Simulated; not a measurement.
# Molecular dynamics, with input and output: C4H5I (part 1 of 3)

System: C4H5I.
Method: RKS r2SCAN-D4/def2-SVP.

It belongs to a series of runs on one base structure; here: dynamics from the highest image of the converged band. Figures and captions count atoms from 1; the log counts them from 0 in places.

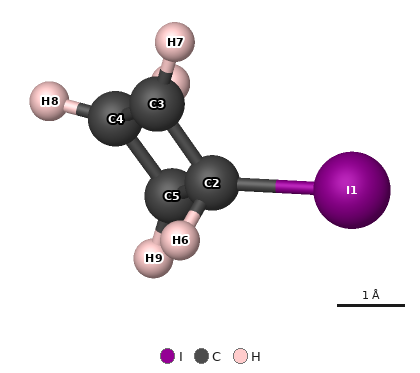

**Figure 1.** The starting structure (ball-and-stick view, seen at a tilt; atoms are numbered from 1 in the order of the input). Bond lengths as drawn: C–C 1.47 to 1.51 Å, C–H 1.09 to 1.15 Å and C–I 2.16 Å.

Key numbers

- outcome: finished
- mean temperature over the second half: 1786 K
- trajectory: 180 steps, 90 fs
- ensemble: nve
- temperature in the input: 300.0 K
- time step: 0.5 fs
- potential energy (last step): −12323.6531 eV
- mean-field energy (last step): −12323.5938 eV
- largest force (length of the vector) (last step): 4.674 eV/Å
- hardware: 2 threads of Arm Neoverse V2, 24 GiB of memory available, shared host
- wall time: 10 min (CPU time 21 min)
- peak memory: 0.17 GiB

Remarks

So short a trajectory is not equilibrated.

Input file
```yaml
crystal:
  periodic: [false, false, false]
  atoms:
    - { symbol: I, position_ang: [-2.549435, 0.088946, 1.405287] }
    - { symbol: C, position_ang: [-0.502798, 0.188156, 0.730682] }
    - { symbol: C, position_ang: [0.296247, -1.006703, 0.38819] }
    - { symbol: C, position_ang: [0.813709, -0.23723, -0.746099] }
    - { symbol: C, position_ang: [-0.013484, 0.963513, -0.470261] }
    - { symbol: H, position_ang: [0.064742, 0.745361, 1.511062] }
    - { symbol: H, position_ang: [0.031493, -2.064413, 0.457471] }
    - { symbol: H, position_ang: [1.759579, -0.30879, -1.300895] }
    - { symbol: H, position_ang: [0.266329, 2.022825, -0.5287] }
    - { symbol: H, position_ang: [-0.083182, -0.442665, -1.443837] }
basis:
  gaussian: { orbitals: def2-SVP }
hamiltonian:
  xc: r2scan
  dispersion: d4
md:
  timestep: 0.5
  n_steps: 180
  ensemble: nve
  temperature: 300.0
  initial_velocities: maxwell_boltzmann
  seed: 8545
```

Command:
```bash
dft run input.yaml --threads 2 --pin off --max-ram 3072MiB --backend cpu --events-out ev --progress --plain --runs-dir out
```

The program's output
```
Engine: dft, aarch64-unknown-linux-gnu
Functional definition: r2SCAN
  parameter k0 = 0.174
  parameter k1 = 0.065
  parameter a1 = 4.9479
  exchange = r2scan_x(k0 = k0, k1 = k1, a1 = a1)
  correlation = r2scan_c
1238 factors; their error is unknown
mean field evaluation 1: about -12313.3351 eV, gradient 5.7e1 eV
mean field evaluation 2: about -12291.1164 eV, gradient 1.0e2 eV
mean field evaluation 4: about -12319.6694 eV, gradient 3.1e1 eV
mean field evaluation 8: about -12322.6974 eV, gradient 1.4e-1 eV
mean field evaluation 16: about -12322.6380 eV, gradient 3.6e-3 eV
mean field -12322.63802369 eV, -452.8485947864 hartree, gradient 9.7e-6 eV, S^2 0.000000; 0 other end points of the search recorded, 0 dependent functions left out
the calculation of the forces begins
reference -12322.63803279 eV, -452.8485951210 hartree; 27, 27 occupied and 80, 80 virtual orbitals, 1238 factors
md step     0: t =     0.00 fs  T =   300.0 K  F+E_penalty+E_count = -12322.69717354 eV  E_kin = 0.310224 eV  conserved = -12322.38694954 eV  (33 SCF iters)
these checks for a lower state are left out or cut short: starts, cluster_reference, orbital_swaps, neighbouring_geometries, increment
1238 factors; their error is unknown
mean field -12322.63405893 eV, -452.8484490841 hartree, gradient 9.3e-6 eV, S^2 0.000000; 0 other end points of the search recorded, 0 dependent functions left out
the calculation of the forces begins
reference -12322.63406803 eV, -452.8484494189 hartree; 27, 27 occupied and 80, 80 virtual orbitals, 1238 factors
md step     1: t =     0.50 fs  T =   296.2 K  F+E_penalty+E_count = -12322.69319692 eV  E_kin = 0.306312 eV  conserved = -12322.38688520 eV  (36 SCF iters)
[... from here on the SCF iterations and repeated set-up lines of each step are left out, up to the last step ...]
md step     2: t =     1.00 fs  T =   285.6 K  F+E_penalty+E_count = -12322.68211715 eV  E_kin = 0.295350 eV  conserved = -12322.38676705 eV  (36 SCF iters)
md step     3: t =     1.50 fs  T =   269.9 K  F+E_penalty+E_count = -12322.66569625 eV  E_kin = 0.279067 eV  conserved = -12322.38662963 eV  (36 SCF iters)
md step     4: t =     2.00 fs  T =   251.0 K  F+E_penalty+E_count = -12322.64603358 eV  E_kin = 0.259528 eV  conserved = -12322.38650550 eV  (36 SCF iters)
md step     5: t =     2.50 fs  T =   230.8 K  F+E_penalty+E_count = -12322.62505056 eV  E_kin = 0.238633 eV  conserved = -12322.38641778 eV  (36 SCF iters)
md step     6: t =     3.00 fs  T =   210.6 K  F+E_penalty+E_count = -12322.60412093 eV  E_kin = 0.217745 eV  conserved = -12322.38637602 eV  (36 SCF iters)
md step     7: t =     3.50 fs  T =   191.0 K  F+E_penalty+E_count = -12322.58391312 eV  E_kin = 0.197537 eV  conserved = -12322.38637600 eV  (36 SCF iters)
md step     8: t =     4.00 fs  T =   172.2 K  F+E_penalty+E_count = -12322.56444783 eV  E_kin = 0.178045 eV  conserved = -12322.38640281 eV  (35 SCF iters)
md step     9: t =     4.50 fs  T =   153.7 K  F+E_penalty+E_count = -12322.54532980 eV  E_kin = 0.158895 eV  conserved = -12322.38643442 eV  (36 SCF iters)
md step    10: t =     5.00 fs  T =   135.0 K  F+E_penalty+E_count = -12322.52609204 eV  E_kin = 0.139644 eV  conserved = -12322.38644804 eV  (36 SCF iters)
md step    11: t =     5.50 fs  T =   116.2 K  F+E_penalty+E_count = -12322.50656535 eV  E_kin = 0.120141 eV  conserved = -12322.38642394 eV  (36 SCF iters)
md step    12: t =     6.00 fs  T =    97.5 K  F+E_penalty+E_count = -12322.48718062 eV  E_kin = 0.100827 eV  conserved = -12322.38635370 eV  (36 SCF iters)
md step    13: t =     6.50 fs  T =    80.1 K  F+E_penalty+E_count = -12322.46908815 eV  E_kin = 0.082842 eV  conserved = -12322.38624626 eV  (36 SCF iters)
md step    14: t =     7.00 fs  T =    65.6 K  F+E_penalty+E_count = -12322.45400497 eV  E_kin = 0.067876 eV  conserved = -12322.38612922 eV  (36 SCF iters)
md step    15: t =     7.50 fs  T =    55.8 K  F+E_penalty+E_count = -12322.44377974 eV  E_kin = 0.057739 eV  conserved = -12322.38604029 eV  (36 SCF iters)
md step    16: t =     8.00 fs  T =    52.0 K  F+E_penalty+E_count = -12322.43980381 eV  E_kin = 0.053791 eV  conserved = -12322.38601246 eV  (36 SCF iters)
md step    17: t =     8.50 fs  T =    54.6 K  F+E_penalty+E_count = -12322.44250956 eV  E_kin = 0.056453 eV  conserved = -12322.38605668 eV  (36 SCF iters)
md step    18: t =     9.00 fs  T =    62.9 K  F+E_penalty+E_count = -12322.45120610 eV  E_kin = 0.065050 eV  conserved = -12322.38615560 eV  (54 SCF iters)
md step    19: t =     9.50 fs  T =    75.5 K  F+E_penalty+E_count = -12322.46434665 eV  E_kin = 0.078075 eV  conserved = -12322.38627198 eV  (36 SCF iters)
md step    20: t =    10.00 fs  T =    90.6 K  F+E_penalty+E_count = -12322.48010255 eV  E_kin = 0.093736 eV  conserved = -12322.38636655 eV  (36 SCF iters)
md step    21: t =    10.50 fs  T =   106.9 K  F+E_penalty+E_count = -12322.49697583 eV  E_kin = 0.110563 eV  conserved = -12322.38641321 eV  (36 SCF iters)
md step    22: t =    11.00 fs  T =   123.6 K  F+E_penalty+E_count = -12322.51420488 eV  E_kin = 0.127797 eV  conserved = -12322.38640758 eV  (36 SCF iters)
md step    23: t =    11.50 fs  T =   140.7 K  F+E_penalty+E_count = -12322.53184536 eV  E_kin = 0.145482 eV  conserved = -12322.38636376 eV  (37 SCF iters)
md step    24: t =    12.00 fs  T =   158.8 K  F+E_penalty+E_count = -12322.55056378 eV  E_kin = 0.164259 eV  conserved = -12322.38630496 eV  (36 SCF iters)
md step    25: t =    12.50 fs  T =   178.9 K  F+E_penalty+E_count = -12322.57127438 eV  E_kin = 0.185020 eV  conserved = -12322.38625487 eV  (36 SCF iters)
md step    26: t =    13.00 fs  T =   201.7 K  F+E_penalty+E_count = -12322.59476439 eV  E_kin = 0.208534 eV  conserved = -12322.38623033 eV  (36 SCF iters)
md step    27: t =    13.50 fs  T =   227.4 K  F+E_penalty+E_count = -12322.62142558 eV  E_kin = 0.235189 eV  conserved = -12322.38623650 eV  (34 SCF iters)
md step    28: t =    14.00 fs  T =   256.2 K  F+E_penalty+E_count = -12322.65116418 eV  E_kin = 0.264897 eV  conserved = -12322.38626750 eV  (34 SCF iters)
md step    29: t =    14.50 fs  T =   287.4 K  F+E_penalty+E_count = -12322.68350333 eV  E_kin = 0.297198 eV  conserved = -12322.38630514 eV  (34 SCF iters)
md step    30: t =    15.00 fs  T =   320.6 K  F+E_penalty+E_count = -12322.71787129 eV  E_kin = 0.331549 eV  conserved = -12322.38632260 eV  (34 SCF iters)
md step    31: t =    15.50 fs  T =   355.6 K  F+E_penalty+E_count = -12322.75403200 eV  E_kin = 0.367745 eV  conserved = -12322.38628661 eV  (34 SCF iters)
md step    32: t =    16.00 fs  T =   393.0 K  F+E_penalty+E_count = -12322.79260129 eV  E_kin = 0.406435 eV  conserved = -12322.38616582 eV  (34 SCF iters)
md step    33: t =    16.50 fs  T =   434.8 K  F+E_penalty+E_count = -12322.83552878 eV  E_kin = 0.449586 eV  conserved = -12322.38594279 eV  (34 SCF iters)
md step    34: t =    17.00 fs  T =   484.2 K  F+E_penalty+E_count = -12322.88636790 eV  E_kin = 0.500742 eV  conserved = -12322.38562540 eV  (33 SCF iters)
md step    35: t =    17.50 fs  T =   546.3 K  F+E_penalty+E_count = -12322.95018701 eV  E_kin = 0.564943 eV  conserved = -12322.38524418 eV  (33 SCF iters)
md step    36: t =    18.00 fs  T =   626.9 K  F+E_penalty+E_count = -12323.03311574 eV  E_kin = 0.648265 eV  conserved = -12322.38485099 eV  (33 SCF iters)
md step    37: t =    18.50 fs  T =   732.1 K  F+E_penalty+E_count = -12323.14157192 eV  E_kin = 0.757055 eV  conserved = -12322.38451718 eV  (33 SCF iters)
md step    38: t =    19.00 fs  T =   867.4 K  F+E_penalty+E_count = -12323.28125032 eV  E_kin = 0.896922 eV  conserved = -12322.38432835 eV  (33 SCF iters, 3 dispersion substeps)
md step    39: t =    19.50 fs  T =  1036.2 K  F+E_penalty+E_count = -12323.45594436 eV  E_kin = 1.071552 eV  conserved = -12322.38439210 eV  (33 SCF iters, 3 dispersion substeps)
md step    40: t =    20.00 fs  T =  1239.1 K  F+E_penalty+E_count = -12323.66616418 eV  E_kin = 1.281338 eV  conserved = -12322.38482624 eV  (33 SCF iters, 3 dispersion substeps)
md step    41: t =    20.50 fs  T =  1471.7 K  F+E_penalty+E_count = -12323.90759061 eV  E_kin = 1.521869 eV  conserved = -12322.38572142 eV  (33 SCF iters, 3 dispersion substeps)
md step    42: t =    21.00 fs  T =  1724.2 K  F+E_penalty+E_count = -12324.16993653 eV  E_kin = 1.782919 eV  conserved = -12322.38701796 eV  (32 SCF iters, 3 dispersion substeps)
md step    43: t =    21.50 fs  T =  1981.9 K  F+E_penalty+E_count = -12324.43777456 eV  E_kin = 2.049392 eV  conserved = -12322.38838283 eV  (32 SCF iters, 3 dispersion substeps)
md step    44: t =    22.00 fs  T =  2229.4 K  F+E_penalty+E_count = -12324.69470794 eV  E_kin = 2.305377 eV  conserved = -12322.38933049 eV  (32 SCF iters, 3 dispersion substeps)
md step    45: t =    22.50 fs  T =  2455.6 K  F+E_penalty+E_count = -12324.92902229 eV  E_kin = 2.539282 eV  conserved = -12322.38973984 eV  (32 SCF iters, 3 dispersion substeps)
md step    46: t =    23.00 fs  T =  2654.1 K  F+E_penalty+E_count = -12325.13479453 eV  E_kin = 2.744531 eV  conserved = -12322.39026377 eV  (31 SCF iters, 3 dispersion substeps)
md step    47: t =    23.50 fs  T =  2816.5 K  F+E_penalty+E_count = -12325.30410144 eV  E_kin = 2.912498 eV  conserved = -12322.39160301 eV  (32 SCF iters, 3 dispersion substeps)
md step    48: t =    24.00 fs  T =  2926.1 K  F+E_penalty+E_count = -12325.41918456 eV  E_kin = 3.025820 eV  conserved = -12322.39336444 eV  (31 SCF iters, 3 dispersion substeps)
md step    49: t =    24.50 fs  T =  2962.7 K  F+E_penalty+E_count = -12325.45801086 eV  E_kin = 3.063640 eV  conserved = -12322.39437053 eV  (32 SCF iters, 3 dispersion substeps)
md step    50: t =    25.00 fs  T =  2915.7 K  F+E_penalty+E_count = -12325.40901301 eV  E_kin = 3.015023 eV  conserved = -12322.39399046 eV  (33 SCF iters, 3 dispersion substeps)
md step    51: t =    25.50 fs  T =  2791.3 K  F+E_penalty+E_count = -12325.27897401 eV  E_kin = 2.886415 eV  conserved = -12322.39255882 eV  (51 SCF iters, 3 dispersion substeps)
md step    52: t =    26.00 fs  T =  2609.0 K  F+E_penalty+E_count = -12325.08872465 eV  E_kin = 2.697958 eV  conserved = -12322.39076659 eV  (32 SCF iters, 3 dispersion substeps)
md step    53: t =    26.50 fs  T =  2393.3 K  F+E_penalty+E_count = -12324.86394451 eV  E_kin = 2.474822 eV  conserved = -12322.38912254 eV  (32 SCF iters, 3 dispersion substeps)
md step    54: t =    27.00 fs  T =  2166.5 K  F+E_penalty+E_count = -12324.62822073 eV  E_kin = 2.240381 eV  conserved = -12322.38784006 eV  (33 SCF iters, 3 dispersion substeps)
md step    55: t =    27.50 fs  T =  1946.8 K  F+E_penalty+E_count = -12324.40009316 eV  E_kin = 2.013157 eV  conserved = -12322.38693576 eV  (33 SCF iters, 3 dispersion substeps)
md step    56: t =    28.00 fs  T =  1746.8 K  F+E_penalty+E_count = -12324.19268975 eV  E_kin = 1.806330 eV  conserved = -12322.38635945 eV  (34 SCF iters, 3 dispersion substeps)
md step    57: t =    28.50 fs  T =  1574.5 K  F+E_penalty+E_count = -12324.01424046 eV  E_kin = 1.628200 eV  conserved = -12322.38604069 eV  (34 SCF iters, 3 dispersion substeps)
md step    58: t =    29.00 fs  T =  1434.4 K  F+E_penalty+E_count = -12323.86914213 eV  E_kin = 1.483234 eV  conserved = -12322.38590862 eV  (31 SCF iters, 3 dispersion substeps)
md step    59: t =    29.50 fs  T =  1328.0 K  F+E_penalty+E_count = -12323.75918305 eV  E_kin = 1.373279 eV  conserved = -12322.38590433 eV  (32 SCF iters, 3 dispersion substeps)
md step    60: t =    30.00 fs  T =  1255.6 K  F+E_penalty+E_count = -12323.68439261 eV  E_kin = 1.298428 eV  conserved = -12322.38596457 eV  (33 SCF iters, 3 dispersion substeps)
md step    61: t =    30.50 fs  T =  1216.4 K  F+E_penalty+E_count = -12323.64387001 eV  E_kin = 1.257833 eV  conserved = -12322.38603676 eV  (33 SCF iters, 3 dispersion substeps)
md step    62: t =    31.00 fs  T =  1209.2 K  F+E_penalty+E_count = -12323.63654506 eV  E_kin = 1.250441 eV  conserved = -12322.38610365 eV  (32 SCF iters, 3 dispersion substeps)
md step    63: t =    31.50 fs  T =  1233.3 K  F+E_penalty+E_count = -12323.66157867 eV  E_kin = 1.275367 eV  conserved = -12322.38621136 eV  (33 SCF iters, 3 dispersion substeps)
md step    64: t =    32.00 fs  T =  1287.4 K  F+E_penalty+E_count = -12323.71780408 eV  E_kin = 1.331284 eV  conserved = -12322.38652056 eV  (33 SCF iters, 3 dispersion substeps)
md step    65: t =    32.50 fs  T =  1367.1 K  F+E_penalty+E_count = -12323.80103647 eV  E_kin = 1.413727 eV  conserved = -12322.38730937 eV  (33 SCF iters, 3 dispersion substeps)
md step    66: t =    33.00 fs  T =  1461.2 K  F+E_penalty+E_count = -12323.89993704 eV  E_kin = 1.510973 eV  conserved = -12322.38896409 eV  (33 SCF iters, 3 dispersion substeps)
md step    67: t =    33.50 fs  T =  1546.5 K  F+E_penalty+E_count = -12323.99113233 eV  E_kin = 1.599212 eV  conserved = -12322.39192035 eV  (34 SCF iters, 3 dispersion substeps)
md step    68: t =    34.00 fs  T =  1584.0 K  F+E_penalty+E_count = -12324.03426227 eV  E_kin = 1.638001 eV  conserved = -12322.39626147 eV  (33 SCF iters, 3 dispersion substeps)
md step    69: t =    34.50 fs  T =  1521.3 K  F+E_penalty+E_count = -12323.97373316 eV  E_kin = 1.573109 eV  conserved = -12322.40062392 eV  (33 SCF iters, 3 dispersion substeps)
md step    70: t =    35.00 fs  T =  1317.7 K  F+E_penalty+E_count = -12323.76333323 eV  E_kin = 1.362570 eV  conserved = -12322.40076323 eV  (33 SCF iters, 3 dispersion substeps)
md step    71: t =    35.50 fs  T =  1003.7 K  F+E_penalty+E_count = -12323.42932307 eV  E_kin = 1.037855 eV  conserved = -12322.39146767 eV  (33 SCF iters, 3 dispersion substeps)
md step    72: t =    36.00 fs  T =   731.0 K  F+E_penalty+E_count = -12323.13262881 eV  E_kin = 0.755956 eV  conserved = -12322.37667275 eV  (34 SCF iters, 3 dispersion substeps)
md step    73: t =    36.50 fs  T =   696.3 K  F+E_penalty+E_count = -12323.09319788 eV  E_kin = 0.719992 eV  conserved = -12322.37320604 eV  (34 SCF iters, 3 dispersion substeps)
md step    74: t =    37.00 fs  T =   941.4 K  F+E_penalty+E_count = -12323.35961866 eV  E_kin = 0.973472 eV  conserved = -12322.38614640 eV  (33 SCF iters, 3 dispersion substeps)
md step    75: t =    37.50 fs  T =  1301.1 K  F+E_penalty+E_count = -12323.74481261 eV  E_kin = 1.345480 eV  conserved = -12322.39933237 eV  (32 SCF iters, 3 dispersion substeps)
md step    76: t =    38.00 fs  T =  1583.3 K  F+E_penalty+E_count = -12324.03972574 eV  E_kin = 1.637277 eV  conserved = -12322.40244888 eV  (33 SCF iters, 3 dispersion substeps)
md step    77: t =    38.50 fs  T =  1713.5 K  F+E_penalty+E_count = -12324.17061928 eV  E_kin = 1.771936 eV  conserved = -12322.39868308 eV  (34 SCF iters, 3 dispersion substeps)
md step    78: t =    39.00 fs  T =  1719.7 K  F+E_penalty+E_count = -12324.17176818 eV  E_kin = 1.778279 eV  conserved = -12322.39348935 eV  (33 SCF iters, 3 dispersion substeps)
md step    79: t =    39.50 fs  T =  1663.2 K  F+E_penalty+E_count = -12324.10933653 eV  E_kin = 1.719890 eV  conserved = -12322.38944689 eV  (33 SCF iters, 3 dispersion substeps)
md step    80: t =    40.00 fs  T =  1597.7 K  F+E_penalty+E_count = -12324.03917069 eV  E_kin = 1.652127 eV  conserved = -12322.38704358 eV  (33 SCF iters, 3 dispersion substeps)
md step    81: t =    40.50 fs  T =  1556.7 K  F+E_penalty+E_count = -12323.99573489 eV  E_kin = 1.609713 eV  conserved = -12322.38602231 eV  (33 SCF iters, 3 dispersion substeps)
md step    82: t =    41.00 fs  T =  1555.0 K  F+E_penalty+E_count = -12323.99391763 eV  E_kin = 1.607959 eV  conserved = -12322.38595826 eV  (52 SCF iters, 3 dispersion substeps)
md step    83: t =    41.50 fs  T =  1593.6 K  F+E_penalty+E_count = -12324.03430220 eV  E_kin = 1.647902 eV  conserved = -12322.38640070 eV  (33 SCF iters, 3 dispersion substeps)
md step    84: t =    42.00 fs  T =  1666.0 K  F+E_penalty+E_count = -12324.10971744 eV  E_kin = 1.722759 eV  conserved = -12322.38695827 eV  (32 SCF iters, 3 dispersion substeps)
md step    85: t =    42.50 fs  T =  1764.0 K  F+E_penalty+E_count = -12324.21152111 eV  E_kin = 1.824128 eV  conserved = -12322.38739340 eV  (33 SCF iters, 3 dispersion substeps)
md step    86: t =    43.00 fs  T =  1881.4 K  F+E_penalty+E_count = -12324.33316837 eV  E_kin = 1.945534 eV  conserved = -12322.38763392 eV  (32 SCF iters, 3 dispersion substeps)
md step    87: t =    43.50 fs  T =  2014.8 K  F+E_penalty+E_count = -12324.47120280 eV  E_kin = 2.083461 eV  conserved = -12322.38774143 eV  (32 SCF iters, 3 dispersion substeps)
md step    88: t =    44.00 fs  T =  2162.8 K  F+E_penalty+E_count = -12324.62438266 eV  E_kin = 2.236511 eV  conserved = -12322.38787167 eV  (33 SCF iters, 3 dispersion substeps)
md step    89: t =    44.50 fs  T =  2324.0 K  F+E_penalty+E_count = -12324.79143416 eV  E_kin = 2.403185 eV  conserved = -12322.38824898 eV  (32 SCF iters, 3 dispersion substeps)
md step    90: t =    45.00 fs  T =  2493.3 K  F+E_penalty+E_count = -12324.96742835 eV  E_kin = 2.578281 eV  conserved = -12322.38914784 eV  (32 SCF iters, 3 dispersion substeps)
md step    91: t =    45.50 fs  T =  2658.1 K  F+E_penalty+E_count = -12325.13956428 eV  E_kin = 2.748703 eV  conserved = -12322.39086111 eV  (32 SCF iters, 3 dispersion substeps)
md step    92: t =    46.00 fs  T =  2794.5 K  F+E_penalty+E_count = -12325.28335292 eV  E_kin = 2.889734 eV  conserved = -12322.39361909 eV  (33 SCF iters, 3 dispersion substeps)
md step    93: t =    46.50 fs  T =  2865.1 K  F+E_penalty+E_count = -12325.36007544 eV  E_kin = 2.962792 eV  conserved = -12322.39728300 eV  (32 SCF iters, 3 dispersion substeps)
md step    94: t =    47.00 fs  T =  2823.5 K  F+E_penalty+E_count = -12325.32039793 eV  E_kin = 2.919751 eV  conserved = -12322.40064679 eV  (32 SCF iters, 3 dispersion substeps)
md step    95: t =    47.50 fs  T =  2633.4 K  F+E_penalty+E_count = -12325.12397562 eV  E_kin = 2.723164 eV  conserved = -12322.40081186 eV  (32 SCF iters, 3 dispersion substeps)
md step    96: t =    48.00 fs  T =  2307.7 K  F+E_penalty+E_count = -12324.78112627 eV  E_kin = 2.386367 eV  conserved = -12322.39475923 eV  (32 SCF iters, 3 dispersion substeps)
```
